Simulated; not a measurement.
C5H16N2Si (SMILES CN(C)N[Si](C)(C)C)

Input

```
crystal:
  periodic: [false, false, false]
  atoms:
    - {symbol: C, position_ang: [-1.708518, -1.877498, -0.154734]}
    - {symbol: N, position_ang: [-0.420400, -1.381064, -0.580540]}
    - {symbol: C, position_ang: [0.417963, -2.432783, -1.109308]}
    - {symbol: N, position_ang: [0.231606, -0.691364, 0.448412]}
    - {symbol: Si, position_ang: [0.351954, 1.030042, 0.337268]}
    - {symbol: C, position_ang: [1.353250, 1.476844, -1.176119]}
    - {symbol: C, position_ang: [-1.330120, 1.844041, 0.196209]}
    - {symbol: C, position_ang: [1.208882, 1.573085, 1.909129]}
    - {symbol: H, position_ang: [-2.211934, -2.368840, -0.990582]}
    - {symbol: H, position_ang: [-2.324925, -1.045245, 0.185969]}
    - {symbol: H, position_ang: [-1.621351, -2.606937, 0.671629]}
    - {symbol: H, position_ang: [-0.081985, -2.913399, -1.953627]}
    - {symbol: H, position_ang: [1.358746, -2.003205, -1.452844]}
    - {symbol: H, position_ang: [0.644156, -3.206863, -0.354132]}
    - {symbol: H, position_ang: [0.339251, -1.216602, 1.311106]}
    - {symbol: H, position_ang: [1.399418, 2.559701, -1.321337]}
    - {symbol: H, position_ang: [2.375391, 1.098484, -1.096736]}
    - {symbol: H, position_ang: [0.898678, 1.038271, -2.068464]}
    - {symbol: H, position_ang: [-1.867224, 1.462919, -0.676703]}
    - {symbol: H, position_ang: [-1.942135, 1.652275, 1.081587]}
    - {symbol: H, position_ang: [-1.236698, 2.927704, 0.079667]}
    - {symbol: H, position_ang: [1.345161, 2.657841, 1.916673]}
    - {symbol: H, position_ang: [2.195956, 1.113098, 2.002251]}
    - {symbol: H, position_ang: [0.624896, 1.309483, 2.795214]}
basis:
  gaussian: {orbitals: def2-TZVPP}
hamiltonian: {xc: pbe0, dispersion: d4}
output: {orbitals: {seedname: orbitals}}
```

Launched as:

```sh
dft run in.yaml --threads 4 --pin off --events-out ev --progress --plain --max-ram 46080MiB --backend cuda --devices 0, --max-vram 37GiB
```

Geometry: PBE0-D4/def2-TZVP.

Theory: RKS PBE0-D4/def2-TZVPP.

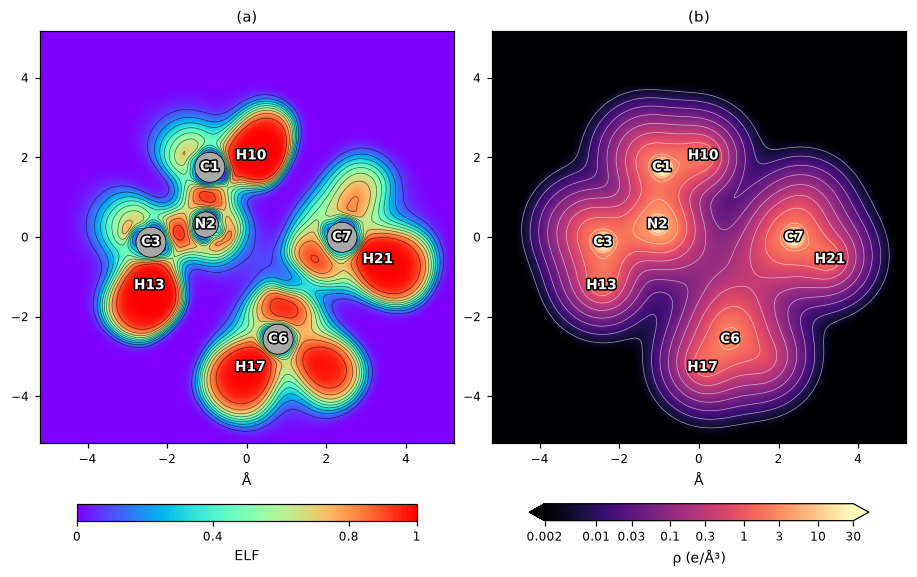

Figure 1. (a) ELF; (b) electron density on the plane of atoms N2, C1 and H10. Grey discs cover the atomic cores in the ELF map.

### Read the bonding off the picture.

Atoms in the plane: C, N and H. C–N (1.44 Å): the density is about 2 e/Å³ at the midpoint; the ELF peaks at about 0.90 between the atoms (a covalent bond). C–H (1.09 Å): the density is about 2.1 e/Å³ at the midpoint; the ELF climbs to about 1 towards the hydrogen, as it does in any bond to H: an ordinary covalent bond to hydrogen.

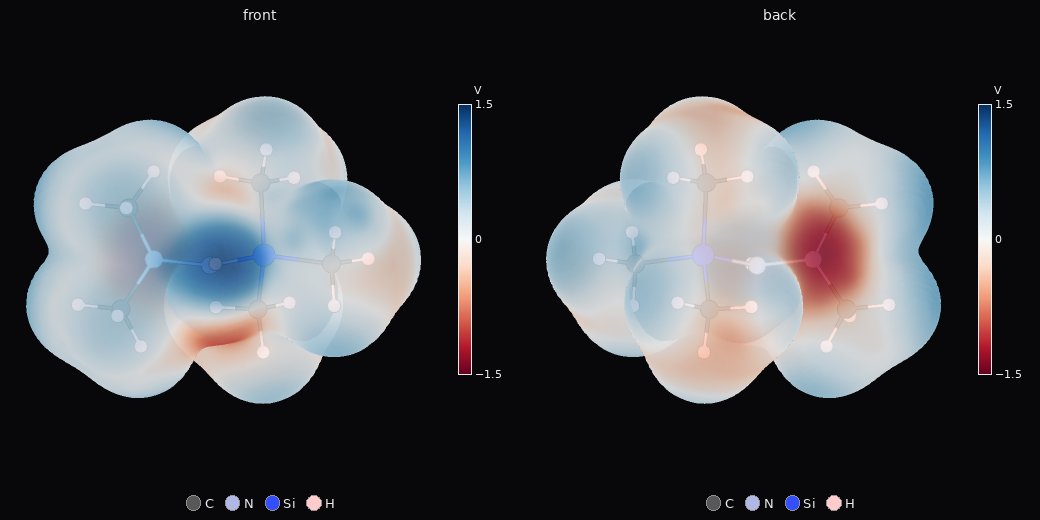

Figure 2. The molecular electrostatic potential painted on the density surface at 0.002 e/bohr³, seen from the front and from behind; red is negative and blue positive.

### Describe the electrostatic potential map.

The most negative region (about −1.2 V) lies over N2, the most positive (about +1.2 V) over H15. N2 is a likely acceptor of a hydrogen bond.

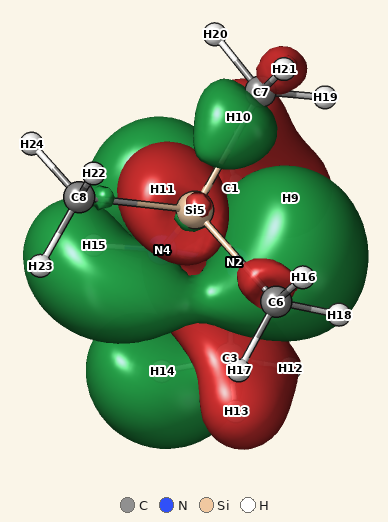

Figure 3. The HOMO at ±0.06 Å⁻³ᐟ² (green and red are the two phases), seen at an oblique angle.

### Describe this orbital and give its energy.

Its weight (Hirshfeld) is mainly on N2 (about 50 %), N4 (about 15 %), C3 (about 10 %) and C1 (about 5 %). Its energy is −6.42 eV.

Cost: the PBE0-D4/def2-TZVPP single point behind this (24 atoms in its input) took 3.9 s (wall time) on one NVIDIA H100 GPU, with 4 threads of AMD EPYC 7R13. The host and GPU were shared, so the time is rough. The program was a development build.
